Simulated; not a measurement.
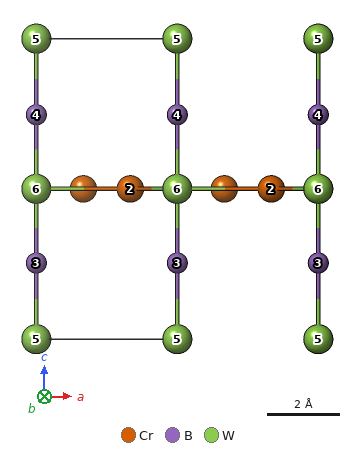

This is the input geometry for a relaxation of solid CrBW (a generated structure, set up in P6/mmm). A ball-and-stick model of the cell of the calculation, repeated 2 × 1 × 1 with one cell outlined, seen along the b axis.

Computed with DFT PBE, scalar-relativistic, plane waves, PAW.

Input file:
```yaml
crystal:
  lattice:
    - [4.5348811806, 0.0, 0.0]
    - [-2.2674405903, 3.9273223055, 0.0]
    - [0.0, 0.0, 8.3719136974]
  atoms:
    - { symbol: Cr, position: [0.3333333333, 0.6666666667, 0.5], spin: -3.26 }
    - { symbol: Cr, position: [0.6666666667, 0.3333333333, 0.5], spin: -3.26 }
    - { symbol: B, position: [0.0, 0.0, 0.2533544552] }
    - { symbol: B, position: [0.0, 0.0, 0.7466455448] }
    - { symbol: W, position: [0.0, 0.0, 0.0], spin: -1.6 }
    - { symbol: W, position: [0.0, 0.0, 0.5], spin: 0.24 }
basis:
  ecutwfc: 420
kpoints:
  mp_grid: { grid: [12, 12, 6] }
hamiltonian:
  xc: pbe
scf:
  occupations: { method: gaussian, width: 0.1 }
output:
  forces: true
  stress: true
  eigenvalues: true
  populations: true
magnetization:
  spin_polarized: true
relax:
  adjacent_minimum: "off"
  f_tol: 0.01
  max_steps: 80
  cell: { stress_tol: 0.05 }
```

Launched with:
```bash
dft run input.yaml --threads 1 --pin off --max-ram 2560MiB --backend cpu --events-out ev --progress --plain --runs-dir out
```

What does the optimiser find from here?

Answer. The energy falls by 0.3 meV per atom in 2 accepted moves (3 points after the start). Largest force component: 0.021 eV/Å at the start, 0.0047 eV/Å at the end. The pressure goes from 0.39 to 0.00 GPa. At 1 point the geometry stayed and the basis and grid were re-selected for the new cell (energy shift of 0.1 meV per atom at most each time). The atoms keep their places relative to the cell (all moves are under 0.005 Å). The volume changes by +0.7 %, with a = b 4.535 → 4.541 Å (+0.1 %), c 8.372 → 8.407 Å (+0.4 %). Some distances before and after: B3–W5 2.121 → 2.133 Å, B3–W6 2.065 → 2.071 Å. The space group stays P6/mmm (No. 191). The run may lie on a higher electronic state than the lowest, so the end point isn't shown to be the ground-state structure. Cost: 4.7 min on 1 thread of Intel(R) Xeon(R) Platinum 8488C (Sapphire Rapids) (shared host), peak memory 0.97 GiB.

Final geometry:

```
CELL_PARAMETERS angstrom
4.54066 0.00000 0.00000
-2.27033 3.93233 0.00000
0.00000 0.00000 8.40705
ATOMIC_POSITIONS crystal
Cr 0.33333 0.66667 0.50000
Cr 0.66667 0.33333 0.50000
B 0.00000 0.00000 0.25369
B 0.00000 0.00000 0.74631
W 0.00000 0.00000 0.00000
W 0.00000 0.00000 0.50000
```
